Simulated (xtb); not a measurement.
**CH4F2OSi (SMILES C[Si](O)(F)F): GFN2-xTB**

What is the vertical ionisation energy of CH4F2OSi at GFN2-xTB? 

The results are computed with xtb 6.7.1.

20 further runs of the same task are left out: 20 set aside as unsound or not needed.

## 1. Starting point

The species is CH4F2OSi (9 atoms), meant as a singlet with charge 0. As SMILES, `C[Si](O)(F)F`. The coordinates come from a PBE0-D4/def2-TZVP relaxation. This is one conformer, not always the lowest.

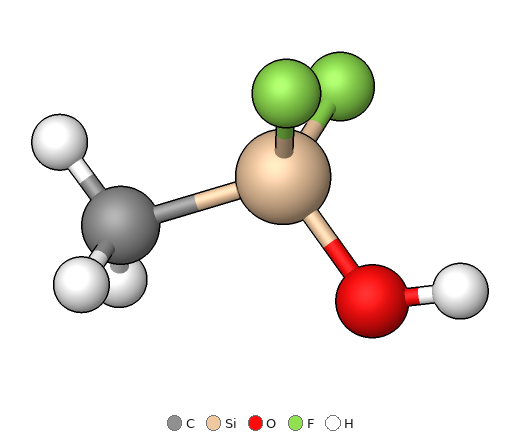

The structure, seen from a chosen angle (carbon grey, silicon light orange, oxygen red, fluorine green, hydrogen white).

## 2. Energy and gradient at GFN2-xTB

.CHRG

```
0
```

.UHF

```
0
```

mol.xyz

```xyz
9
start
C     -1.189400     0.338900    -0.162200
Si     0.580100    -0.130700    -0.192500
O      1.083400    -0.479900     1.308000
F      0.827400    -1.374000    -1.151900
F      1.471900     1.032700    -0.807900
H     -1.795500    -0.480100     0.229600
H     -1.342100     1.213300     0.473300
H     -1.540100     0.577500    -1.168100
H      1.992700    -0.743900     1.454700
```

Started as:

```sh
xtb --gfn 2 --grad -- mol.xyz > out.txt 2> xtb.err
```

What it wrote:

```text
* xtb version 6.7.1
[...]
          :  # basis functions                  30          :
[...]
          :  # electrons                        32          :
[...]
          :  Hamiltonian                  GFN2-xTB          :
[...]
          :  net charge                          0          :
          :  unpaired electrons                  0          :
[...]
   *** convergence criteria satisfied after 12 iterations ***
[...]
         ::                     SUMMARY                     ::
         :::::::::::::::::::::::::::::::::::::::::::::::::::::
         :: total energy             -19.608165399561 Eh    ::
         :: gradient norm              0.034728314257 Eh/a0 ::
         :: HOMO-LUMO gap              8.855018136600 eV    ::
         ::.................................................::
         :: SCC energy               -19.736028706023 Eh    ::
         :: -> isotropic ES            0.064293859095 Eh    ::
         :: -> anisotropic ES          0.000805913375 Eh    ::
         :: -> anisotropic XC         -0.000369840205 Eh    ::
         :: -> dispersion             -0.004412268007 Eh    ::
         :: repulsion energy           0.127863306462 Eh    ::
         :: add. restraining           0.000000000000 Eh    ::
         :: total charge               0.000000000000 e     ::
         :::::::::::::::::::::::::::::::::::::::::::::::::::::
[...]
        16        2.0000           -0.4475296             -12.1779 (HOMO)
        17                         -0.1221136              -3.3229 (LUMO)
[...]
     #   Z          covCN         q      C6AA      α(0)
     1   6 C        3.655    -0.203    24.849     7.156
     2  14 Si       3.067     0.687   154.379    26.908
     3   8 O        1.575    -0.452    21.940     6.321
     4   9 F        0.705    -0.261    11.898     4.073
     5   9 F        0.705    -0.261    11.898     4.073
     6   1 H        0.924     0.056     2.249     2.345
     7   1 H        0.924     0.056     2.249     2.345
     8   1 H        0.924     0.053     2.277     2.360
     9   1 H        0.810     0.325     0.649     1.265
[...]
molecular dipole:
                 x           y           z       tot (Debye)
 q only:       -0.114      -0.042       0.512
   full:       -0.149      -0.034       0.514       1.364
molecular quadrupole (traceless):
[...]
          | TOTAL ENERGY              -19.608165399561 Eh   |
          | GRADIENT NORM               0.034728314257 Eh/α |
          | HOMO-LUMO GAP               8.855018136600 eV   |
           -------------------------------------------------
[...]
```

Standard error:

```text
normal termination of xtb
```

It took 0.029 s on 1 thread of Intel Xeon Platinum 8375C at 2.90GHz (Ice Lake), shared host.

## 3. The doublet cation

xtb.inp

```
$chrg 1
$spin 1
$end
```

coord

```
$coord angs
    -1.1894000     0.3389000    -0.1622000  C
     0.5801000    -0.1307000    -0.1925000  Si
     1.0834000    -0.4799000     1.3080000  O
     0.8274000    -1.3740000    -1.1519000  F
     1.4719000     1.0327000    -0.8079000  F
    -1.7955000    -0.4801000     0.2296000  H
    -1.3421000     1.2133000     0.4733000  H
    -1.5401000     0.5775000    -1.1681000  H
     1.9927000    -0.7439000     1.4547000  H
$end
```

Started as:

```sh
xtb coord --grad --gfn2 --input xtb.inp > coord.out 2> xtb.err
```

What it wrote:

```text
* xtb version 6.7.1
[...]
          :  # basis functions                  30          :
[...]
          :  # electrons                        31          :
[...]
          :  Hamiltonian                  GFN2-xTB          :
[...]
          :  net charge                          1          :
          :  unpaired electrons                  1          :
[...]
   *** convergence criteria satisfied after 14 iterations ***
[...]
         ::                     SUMMARY                     ::
         :::::::::::::::::::::::::::::::::::::::::::::::::::::
         :: total energy             -19.031066180861 Eh    ::
         :: gradient norm              0.108148428695 Eh/a0 ::
         :: HOMO-LUMO gap              9.259363376116 eV    ::
         ::.................................................::
         :: SCC energy               -19.158929487323 Eh    ::
         :: -> isotropic ES            0.152717298525 Eh    ::
         :: -> anisotropic ES         -0.002014747277 Eh    ::
         :: -> anisotropic XC          0.001210960298 Eh    ::
         :: -> dispersion             -0.003697280706 Eh    ::
         :: repulsion energy           0.127863306462 Eh    ::
         :: add. restraining           0.000000000000 Eh    ::
         :: total charge               1.000000000000 e     ::
         :::::::::::::::::::::::::::::::::::::::::::::::::::::
[...]
        16        1.0047           -0.7054664             -19.1967 (HOMO)
        17                         -0.3651911              -9.9374 (LUMO)
[...]
     #   Z          covCN         q      C6AA      α(0)
     1   6 C        3.655    -0.120    23.136     6.905
     2  14 Si       3.067     0.742   152.302    26.726
     3   8 O        1.575    -0.337    19.718     5.992
     4   9 F        0.705    -0.116    10.411     3.810
     5   9 F        0.705    -0.116    10.411     3.810
     6   1 H        0.924     0.181     1.200     1.713
     7   1 H        0.924     0.181     1.200     1.713
     8   1 H        0.924     0.179     1.213     1.722
     9   1 H        0.810     0.406     0.472     1.079
[...]
molecular dipole:
                 x           y           z       tot (Debye)
 q only:       -0.173      -0.005       0.325
   full:       -0.447       0.085       0.205       1.270
molecular quadrupole (traceless):
[...]
          | TOTAL ENERGY              -19.031066180861 Eh   |
          | GRADIENT NORM               0.108148428695 Eh/α |
          | HOMO-LUMO GAP               9.259363376116 eV   |
           -------------------------------------------------
[...]
```

Standard error:

```text
normal termination of xtb
```

Run time: 0.029 s. Hardware: 1 thread of Intel Xeon Platinum 8375C at 2.90GHz (Ice Lake), shared host.

## 4. Results

At GFN2-xTB:

```
                                          quantity          value
                    singlet CH4F2OSi: total energy   -19.60817 Eh
                   singlet CH4F2OSi: dipole moment         1.36 D
                     singlet CH4F2OSi: HOMO energy      -12.18 eV
                     singlet CH4F2OSi: LUMO energy       -3.32 eV
                   singlet CH4F2OSi: HOMO–LUMO gap        8.85 eV
               singlet CH4F2OSi: dispersion energy  -11.58 kJ/mol
        singlet CH4F2OSi: largest force on an atom     1.088 eV/Å
  singlet CH4F2OSi: mean polarisability (D4 model)     56.8 bohr³
                      doublet cation: total energy   -19.03107 Eh
       doublet cation: HOMO energy (partly filled)      -19.20 eV
                       doublet cation: LUMO energy       -9.94 eV
                 doublet cation: dispersion energy   -9.71 kJ/mol
          doublet cation: largest force on an atom     4.050 eV/Å
    doublet cation: mean polarisability (D4 model)     53.5 bohr³
vertical ionisation energy (to the doublet cation)      15.704 eV
```

Removing an electron at fixed nuclei costs 15.70 eV (362 kcal/mol). The largest force (singlet CH4F2OSi) is 1.09 eV/Å: the shape isn't a stationary point for this species at this level. No empirical shift is applied, and without it xTB methods put this difference several eV too high. Mulliken charges (singlet CH4F2OSi) run from -0.45 on O3 to +0.69 on Si2. Mulliken charges (doublet cation) run from -0.34 on O3 to +0.74 on Si2.
